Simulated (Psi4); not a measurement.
**C4H8 (1-butene): DSD-PBEP86/6-31G(d) (density fitting for correlation, spherical functions)**

Aim: the vertical singlet–triplet gap of C4H8 (1-butene) at DSD-PBEP86/6-31G* (density fitting for correlation, spherical functions), from 2 runs. 

The calculation is run with Psi4 1.11.

### Step 1. The molecule

C4H8 has 12 atoms, charge 0, and is taken as a singlet. SMILES: `C=CCC`. Geometry: relaxed at PBE0-D4/def2-TZVP. This is one conformer, not always the lowest.

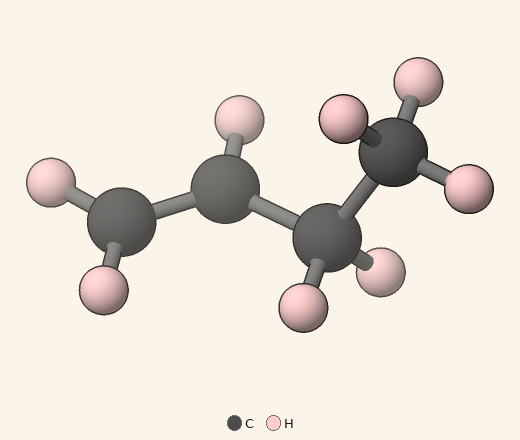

The structure, seen from a chosen angle (carbon dark grey, hydrogen pink).

### Step 2. A single-point energy at DSD-PBEP86/6-31G(d) (density fitting for correlation, spherical functions)

job.py

```python
import psi4

psi4.set_memory(1600000000)
psi4.set_num_threads(1)
psi4.core.set_output_file('c4h8.out', False)

mol = psi4.geometry("""
0 1
C
C 1 1.325344
C 2 1.492136 1 125.27947
C 3 1.524593 2 112.45447 1 -120.05629
H 1 1.086055 2 121.32938 3 -0.69226
H 1 1.083827 5 116.96045 2 179.84099
H 2 1.089785 1 118.90376 6 0.43177
H 3 1.094293 2 109.47845 7 -178.16379
H 3 1.097074 8 106.62181 2 -117.82873
H 4 1.093298 3 111.08418 8 179.56352
H 4 1.092327 10 107.63506 3 -121.56359
H 4 1.09236 11 108.16802 10 116.17218
symmetry c1
""")

options = {'basis': '6-31G*', 'reference': 'rks', 'puream': True, 'e_convergence': 1e-09, 'd_convergence': 1e-08, 'scf_type': 'pk', 'dft_radial_points': 99, 'dft_spherical_points': 590, 'num_frozen_docc': 4}
psi4.set_options(options)

e_tot, wfn = psi4.energy('dsd-pbep86', return_wfn=True)
print('E =', round(e_tot, 9))
```

Started as:

```console
$ python job.py
```

c4h8.out:

```text
[...]
  Running in c1 symmetry.
[...]
  Nuclear repulsion =  117.580097696971848
[...]
  Multiplicity = 1
[...]
  Nalpha       = 16
  Nbeta        = 16
[...]
    Number of basis functions: 72
[...]
   @RKS iter   1:  -156.42102170811324   -6.67970e-01   6.31971e-03 ADIIS/DIIS
[...]
   @RKS iter  11:  -156.54697901208948   -4.71800e-12   8.86077e-09 DIIS
[...]
    Orbital Energies [Eh]
    ---------------------
    Doubly Occupied:
       1A    -10.856297     2A    -10.852179     3A    -10.843829
       4A    -10.842292     5A     -0.987077     6A     -0.900971
       7A     -0.778281     8A     -0.685479     9A     -0.584439
      10A     -0.550789    11A     -0.531056    12A     -0.481647
      13A     -0.469695    14A     -0.436120    15A     -0.425769
      16A     -0.324036
[...]
  @RKS Final Energy:  -156.54697901208948
   => Energetics <=
    Nuclear Repulsion Energy =            117.5800976969718477
    One-Electron Energy =                -442.1103786341618616
    Two-Electron Energy =                 175.0314400842733562
    DFT Exchange-Correlation Energy =      -7.0481381591728276
    Empirical Dispersion Energy =           0.0000000000000000
    VV10 Nonlocal Energy =                  0.0000000000000000
    Total Energy =                       -156.5469790120894800
[...]
 Multipole Moments:
 ------------------------------------------------------------------------------------
     Multipole            Electronic (a.u.)      Nuclear  (a.u.)        Total (a.u.)
 ------------------------------------------------------------------------------------
 L = 1.  Multiply by 2.5417464519 to convert [e a0] to [Debye]
 Dipole X            :          0.9736078           -0.9785306           -0.0049228
 Dipole Y            :          0.9839808           -1.0246264           -0.0406456
 Dipole Z            :         -1.3769437            1.4912742            0.1143305
 Magnitude           :                                                    0.1214404
[...]
```

Standard output:

```text
E = -156.81883594
```

It took 14 s on 1 thread of Intel Xeon 6975P-C (Granite Rapids), shared host; peak memory 0.91 GiB.

### Step 3. The triplet

c4h8_ase.py

```python
import numpy as np
from ase.calculators.psi4 import Psi4
from ase import Atoms

mol = Atoms(['C', 'C', 'C', 'C', 'H', 'H', 'H', 'H', 'H', 'H', 'H', 'H'], positions=[
    [-0.102800, 1.905000, 0.560800],
    [0.327700, 0.889700, -0.174300],
    [-0.446000, -0.352500, -0.465500],
    [0.258200, -1.608200, 0.036200],
    [-1.092900, 1.899200, 1.007100],
    [0.512900, 2.778300, 0.742300],
    [1.330000, 0.935100, -0.599700],
    [-1.442300, -0.274800, -0.019600],
    [-0.593000, -0.436900, -1.549400],
    [1.253200, -1.704600, -0.406500],
    [0.380200, -1.579000, 1.121300],
    [-0.308300, -2.506700, -0.218800],
])
calc = Psi4(atoms=mol, method='dsd-pbep86', basis='6-31G*', memory='1600MB', num_threads=1, charge=0, multiplicity=3, label='calc', reference='uks')
calc.psi4.set_options({'puream': True, 'e_convergence': 1e-09, 'd_convergence': 1e-08, 'scf_type': 'pk', 'dft_radial_points': 99, 'dft_spherical_points': 590, 'num_frozen_docc': 4, 'maxiter': 100})
mol.calc = calc

print(f'energy: {mol.get_potential_energy():.6f} eV')
```

Started as:

```console
$ python c4h8_ase.py
```

calc.dat:

```text
[...]
  Running in c1 symmetry.
[...]
  Nuclear repulsion =  117.580101092831953
[...]
  Multiplicity = 3
[...]
  Nalpha       = 17
  Nbeta        = 15
[...]
    Number of basis functions: 72
[...]
   @UKS iter   1:  -156.24707873701351   -4.94027e-01   6.38827e-03 ADIIS/DIIS
[...]
   @UKS iter  14:  -156.40302238096208   -7.41807e-12   7.61714e-09 DIIS
[...]
   @S^2 Observed:                2.014638983E+00
[...]
    Orbital Energies [Eh]
    ---------------------
    Alpha Occupied:
       1A    -10.849164     2A    -10.846619     3A    -10.842346
       4A    -10.840279     5A     -1.015260     6A     -0.920154
       7A     -0.786511     8A     -0.703069     9A     -0.593387
      10A     -0.556174    11A     -0.541585    12A     -0.492963
      13A     -0.478948    14A     -0.439611    15A     -0.425549
      16A     -0.421901    17A     -0.178270
    Alpha Virtual:
      18A      0.195476    19A      0.216431    20A      0.222856
      21A      0.253976    22A      0.275983    23A      0.277034
      24A      0.278824    25A      0.295709    26A      0.341523
[...]
  @UKS Final Energy:  -156.40302238096208
   => Energetics <=
    Nuclear Repulsion Energy =            117.5801010928319528
    One-Electron Energy =                -441.9398316352456391
    Two-Electron Energy =                 175.0239445230631929
    DFT Exchange-Correlation Energy =      -7.0672363616115943
    Empirical Dispersion Energy =           0.0000000000000000
    VV10 Nonlocal Energy =                  0.0000000000000000
    Total Energy =                       -156.4030223809620850
[...]
 Multipole Moments:
 ------------------------------------------------------------------------------------
     Multipole            Electronic (a.u.)      Nuclear  (a.u.)        Total (a.u.)
 ------------------------------------------------------------------------------------
 L = 1.  Multiply by 2.5417464519 to convert [e a0] to [Debye]
 Dipole X            :          0.0308706           -0.0276111            0.0032595
 Dipole Y            :          2.0273068           -2.0526920           -0.0253853
 Dipole Z            :         -0.1526520            0.1302698           -0.0223822
 Magnitude           :                                                    0.0340000
[...]
```

Standard output:

```text
energy: -4262.664714 eV
```

Wall time 23 s (1 thread of Intel Xeon 6975P-C (Granite Rapids), shared host); peak memory 0.93 GiB.

### Step 4. Summary of results

At DSD-PBEP86/6-31G* (density fitting for correlation, spherical functions), 4 core orbitals frozen:

```
                                                         quantity          value
                                            singlet: total energy  -156.81884 Eh
                       singlet: HOMO energy (SCF part's orbitals)       -8.82 eV
                       singlet: LUMO energy (SCF part's orbitals)        3.43 eV
                     singlet: HOMO–LUMO gap (SCF part's orbitals)       12.24 eV
                                            triplet: total energy  -156.65004 Eh
triplet: HOMO energy (SCF part's orbitals) (highest over α and β)       -4.85 eV
 triplet: LUMO energy (SCF part's orbitals) (lowest over α and β)       -0.26 eV
                                                    triplet: ⟨S²⟩          2.015
                 vertical energy of the triplet above the singlet       4.593 eV
```

**Reading.** At this shape the triplet lies 4.59 eV (443 kJ/mol) above the singlet.
